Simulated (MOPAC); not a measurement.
# PM6 run of CH5ClGe (SMILES Cl[CH2][GeH3])

What is the electrostatic solvation energy at fixed shape (COSMO, hexane) of CH5ClGe at PM6? 

Program for the calculation: MOPAC 23.2.5.

5 further runs of the same task are left out: 1 that didn't finish, 4 set aside as unsound or not needed.

## (1) The system as given

The species is CH5ClGe (8 atoms), meant as a singlet with charge 0. SMILES: `Cl[CH2][GeH3]`. The shape comes from GFN2-xTB, which is rough for such elements, and wasn't checked as a minimum.

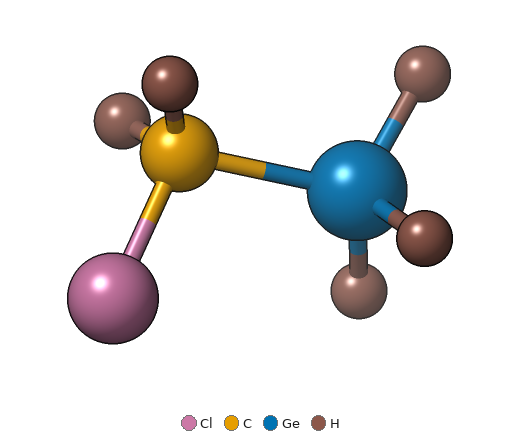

The structure, seen from a chosen angle (chlorine pink, carbon amber, germanium blue, hydrogen brown).

## (2) Energy and forces at PM6

calc.mop

```
PM6 1SCF BONDS GRADIENTS DISP AUX(PRECISION=6) THREADS=1
CH5ClGe, PM6

Cl    -2.156400 1     0.291610 1    -0.295210 1
C     -0.451930 1     0.437120 1    -0.788110 1
Ge     0.605560 1    -0.381650 1     0.660890 1
H     -0.346650 1    -0.071470 1    -1.744080 1
H     -0.245930 1     1.495440 1    -0.932220 1
H      0.340030 1     0.352000 1     1.929180 1
H      0.187640 1    -1.801250 1     0.823490 1
H      2.067680 1    -0.321810 1     0.346050 1
```

Run with:

```
$ mopac calc.mop
```

calc.out:

```text
MOPAC v23.2.5
PM6 CALCULATION RESULTS
[...]
           Empirical Formula: C H5 Cl Ge  =     8 atoms
      MOLECULAR POINT GROUP   :   Cs
[...]
     SCF FIELD WAS ACHIEVED
[...]
                              SUM =          6.61788 KCAL/MOL = FINAL HEAT OF FORMATION
          TOTAL ENERGY            =       -524.57685 EV
          ELECTRONIC ENERGY       =      -1414.52801 EV
          CORE-CORE REPULSION     =        889.95115 EV
          COSMO AREA              =        116.16 SQUARE ANGSTROMS
          COSMO VOLUME            =        105.95 CUBIC ANGSTROMS
          GRADIENT NORM           =         40.07309          =       14.16798 PER ATOM
          IONIZATION POTENTIAL    =         10.158217 EV
          HOMO LUMO ENERGIES (EV) =        -10.158  0.640
          NO. OF FILLED LEVELS    =         10
          MOLECULAR WEIGHT        =        125.0935         POINT GROUP:  Cs
[...]
                             CARTESIAN COORDINATES
   1   Cl       -2.156400000     0.291610000    -0.295210000
   2    C       -0.451930000     0.437120000    -0.788110000
   3   Ge        0.605560000    -0.381650000     0.660890000
   4    H       -0.346650000    -0.071470000    -1.744080000
   5    H       -0.245930000     1.495440000    -0.932220000
   6    H        0.340030000     0.352000000     1.929180000
   7    H        0.187640000    -1.801250000     0.823490000
   8    H        2.067680000    -0.321810000     0.346050000
           Empirical Formula: C H5 Cl Ge  =     8 atoms
      MOLECULAR POINT GROUP   :   Cs
[...]
              NET ATOMIC CHARGES AND DIPOLE CONTRIBUTIONS
  ATOM NO.   TYPE          CHARGE      No. of ELECS.   s-Pop       p-Pop       d-Pop
    1         Cl          -0.147532        7.1475     1.99018     5.15100     0.00635
    2          C          -0.296149        4.2961     1.12110     3.17505
    3         Ge          -0.193290        4.1933     1.18785     3.00544
    4          H           0.168063        0.8319     0.83194
    5          H           0.168031        0.8320     0.83197
    6          H           0.104570        0.8954     0.89543
    7          H           0.104772        0.8952     0.89523
    8          H           0.091535        0.9085     0.90846
 DIPOLE           X         Y         Z       TOTAL
 POINT-CHG.     2.305    -0.196     0.092     2.315
 HYBRID        -0.300     0.116    -0.185     0.371
 SUM            2.005    -0.080    -0.093     2.008
[...]
 * JOB ENDED NORMALLY *
[...]
```

Wall time 0.04 s (1 thread of AMD EPYC 9R45 (Zen 5), shared host).

## (3) Energy and gradient at PM6 (COSMO hexane)

mol.xyz

```xyz
8

Cl    -2.156400     0.291610    -0.295210
C     -0.451930     0.437120    -0.788110
Ge     0.605560    -0.381650     0.660890
H     -0.346650    -0.071470    -1.744080
H     -0.245930     1.495440    -0.932220
H      0.340030     0.352000     1.929180
H      0.187640    -1.801250     0.823490
H      2.067680    -0.321810     0.346050
```

calc.py

```python
from ase.calculators.mopac import MOPAC
from ase.io import read

atoms = read("mol.xyz")
calc = MOPAC(label="job", method="PM6", task="1SCF GRADIENTS PRECISE EPS=1.88 AUX(PRECISION=9) THREADS=1")
atoms.calc = calc
epot = atoms.get_potential_energy()
print("E =", round(epot, 6), "eV")
print("forces (eV/A):")
for sym, f in zip(atoms.get_chemical_symbols(), atoms.get_forces()):
    print(f"{sym:2s} {f[0]:10.5f} {f[1]:10.5f} {f[2]:10.5f}")
print("dipole (e A):", atoms.get_dipole_moment().round(4))
homo, lumo = calc.get_homo_lumo_levels()
print(f"HOMO {homo:.3f} eV, LUMO {lumo:.3f} eV, gap {lumo - homo:.3f} eV")
print("heat of formation (kcal/mol): %.4f" % (calc.get_final_heat_of_formation() / 0.0433641153))
```

Run with:

```
$ export ASE_MOPAC_COMMAND="mopac PREFIX.mop > /dev/null 2>&1"
$ python calc.py
```

The program printed:

```text
E = 0.247444 eV
forces (eV/A):
Cl   -0.34035    0.00267    0.03625
C    -0.04204   -0.31365    0.60339
Ge   -0.01914    0.27470   -0.51594
H     0.17409   -0.19146   -0.35309
H     0.21254    0.38361   -0.05811
H    -0.24047    0.50990    0.61284
H    -0.33005   -0.76894   -0.04078
H     0.58542    0.10315   -0.28456
dipole (e A): [ 0.4532 -0.0156 -0.0262]
HOMO -10.256 eV, LUMO 0.649 eV, gap 10.905 eV
heat of formation (kcal/mol): 5.7062
```

The calculator wrote job.mop:

```
PM6 1SCF GRADIENTS PRECISE EPS=1.88 AUX(PRECISION=9) THREADS=1 DISP RELSCF=0.0001 
Title: ASE calculation

 Cl -2.1564 1 0.29161 1 -0.29521 1
 C  -0.45193 1 0.43712 1 -0.78811 1
 Ge 0.60556 1 -0.38165 1 0.66089 1
 H  -0.34665 1 -0.07147 1 -1.74408 1
 H  -0.24593 1 1.49544 1 -0.93222 1
 H  0.34003 1 0.352 1 1.92918 1
 H  0.18764 1 -1.80125 1 0.82349 1
 H  2.06768 1 -0.32181 1 0.34605 1
```

It took 0.48 s on 1 thread of AMD EPYC 9R45 (Zen 5), shared host.

## (4) Summary of results

At PM6:

| quantity | value |
| --- | --- |
| gas phase: total energy | -19.27784 Eh |
| gas phase: dipole moment | 2.01 D |
| gas phase: HOMO energy | -10.16 eV |
| gas phase: LUMO energy | 0.64 eV |
| gas phase: HOMO–LUMO gap | 10.80 eV |
| gas phase: heat of formation at this unrelaxed shape | 6.6 kcal/mol |
| gas phase: largest force on an atom | 0.831 eV/Å |
| COSMO, hexane: total energy | -19.27930 Eh |
| COSMO, hexane: dipole moment | 2.18 D |
| COSMO, hexane: HOMO energy | -10.26 eV |
| COSMO, hexane: LUMO energy | 0.65 eV |
| COSMO, hexane: HOMO–LUMO gap | 10.91 eV |
| COSMO, hexane: heat of formation at this unrelaxed shape | 5.7 kcal/mol |
| COSMO, hexane: largest force on an atom | 0.838 eV/Å |
| energy change from gas to solvent at fixed shape | -0.040 eV |

In words: The solvent model (COSMO, hexane) lowers the energy by 0.04 eV (−0.9 kcal/mol) at the same shape. It holds the electrostatic part alone, without cavity or dispersion terms. The largest force (COSMO, hexane) is 0.84 eV/Å: the shape isn't a stationary point for this species at this level. The largest force (gas phase) is 0.83 eV/Å: the shape isn't a stationary point for this species at this level.
